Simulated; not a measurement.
# GaAs4: a trial structure relaxed

Where does this trial cell of GaAs4 go when cell and atoms are let free?

Program: an electronic-structure code. Level of theory: DFT PBE, scalar-relativistic, plane waves, PAW. These are calculated values, not measurements.

**1. The system as given**

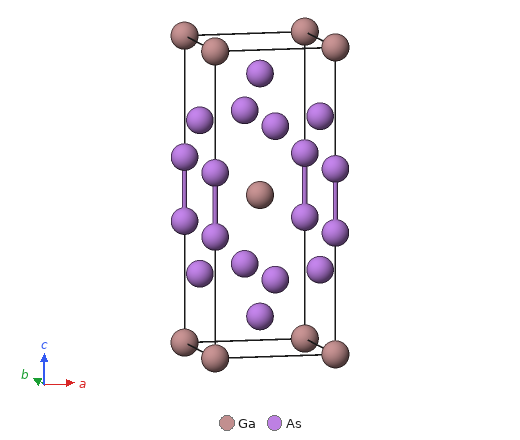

Start, viewed slightly off an axis; gallium pink, arsenic purple. Atoms on the faces are drawn again on the opposite ones. The cell drawn here is the conventional one.

Coordinates:

```
Ga As
1.0
    -2.37862    2.37862    5.93456
     2.37862   -2.37862    5.93456
     2.37862    2.37862   -5.93456
Ga As
1 4
Cartesian
  0.0000 0.0000 0.0000
  0.0000 2.3786 2.9673
  2.3786 0.0000 2.9673
  0.0000 0.0000 4.6968
  0.0000 0.0000 7.1723
```

A structure generator made this guess: species swapped into a database cell of SrAl4 (I4/mmm, No. 139), with Ga on the Sr sites and As on the Al sites. Lengths come from tabulated atomic sizes and are only a guess.

**2. A first look at the guess**

File input.yaml:

```yaml
crystal:
  lattice:
    - [-2.37862302, 2.37862302, 5.93456383]
    - [2.37862302, -2.37862302, 5.93456383]
    - [2.37862302, 2.37862302, -5.93456383]
  atoms:
    - { symbol: Ga, position: [0.0, 0.0, 0.0] }
    - { symbol: As, position: [0.75, 0.25, 0.5] }
    - { symbol: As, position: [0.25, 0.75, 0.5] }
    - { symbol: As, position: [0.39571801, 0.39571801, 0.0] }
    - { symbol: As, position: [0.60428199, 0.60428199, 0.0] }
basis:
  ecutwfc: 420
kpoints:
  mp_grid: { grid: [6, 6, 6] }
hamiltonian:
  xc: pbe
scf:
  occupations: { method: gaussian, width: 0.1 }
  lower_state_search: "off"
output:
  forces: true
  stress: true
  eigenvalues: true
```

The run is started by

```bash
dft run input.yaml --threads 1 --pin off --max-ram 2560MiB --backend cpu --events-out ev --progress --plain --runs-dir out
```

What it wrote, shortened:

```text
Warning: RAYON_NUM_THREADS=1 ignored (pool sized by the plan → 1); use --threads N
[...]
Pseudopotentials: kind: paw
Pseudopotential: Ga, paw, valence charge 13, recommended cutoff 420 eV (normal), Ga.paw
Pseudopotential: As, paw, valence charge 15, recommended cutoff 420 eV (normal), As.paw
Functional definition: PBE
[...]
Crystal: 5 atoms, lattice volume = 134.307 Å³
Basis set: ecut = 420 eV, 2619 PW (Γ), FFT grids on a1+a3, a2+a3, a3, exchange–correlation on 64×64×96 points (8 copies of the dense FFT grid, shifted against one another)
Bands: 44, of which v1, the nominal top of the filled ones, is band 37 counted from 1 (36 counted from 0)
Symmetry: 16 space group operations
[...]
SCF converged after 8 iterations
Free energy (F): -23204.935715 eV
[...]
E sigma→0 (E₀):  -23204.926366 eV
Entropy (-TS):   -0.018698 eV (-3.740 meV/atom)
Fermi energy:    7.347861 eV
[...]
--- Forces (eV/Å), atoms counted from 1 ---
  atom   1  Ga    -0.00000000     0.00000000    -0.00000000
  atom   2  As     0.00000000     0.00000000     0.00000000
  atom   3  As     0.00000000    -0.00000000     0.00000000
  atom   4  As     0.00000000    -0.00000000    -1.58826038
  atom   5  As     0.00000000    -0.00000000     1.58826038
[...]
--- Stress (GPa, compression-positive) ---
       -5.853884      -0.000000       0.000000
       -0.000000      -5.853884       0.000000
       -0.000000       0.000000      -3.565245
  P = ⅓ Tr σ = -5.0910 GPa (-50.910 kbar)
--- Band table (eV; the first three rows and the last of 30) ---
[...]
```

It took 19 s on 1 thread of Intel Xeon at 2.50GHz (Skylake/Cascade Lake), shared host; peak memory 0.47 GiB.

Read-out: pressure -5.1 GPa, largest force 1.59 eV/Å, gap on this mesh none (metal). A guess like this is first relaxed loosely on the coarse mesh.

[end of part 1 of 3]
